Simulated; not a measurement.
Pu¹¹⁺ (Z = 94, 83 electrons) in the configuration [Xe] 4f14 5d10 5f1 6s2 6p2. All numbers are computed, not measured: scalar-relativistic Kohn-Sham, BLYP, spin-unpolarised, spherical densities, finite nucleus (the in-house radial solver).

Wanted: the radial probability densities P² of 6s and 5p.

5p: outer maximum at 0.674 bohr, ⟨r⟩ = 0.712 bohr, 3 nodes, eigenvalue −395.6 eV; 6s: outer maximum at 1.22 bohr, ⟨r⟩ = 1.26 bohr, 5 nodes, eigenvalue −200.9 eV.

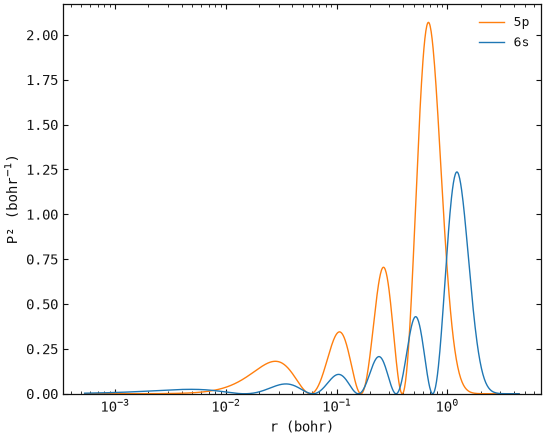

The run behind this took 0.16 s on one thread (processor not recorded).
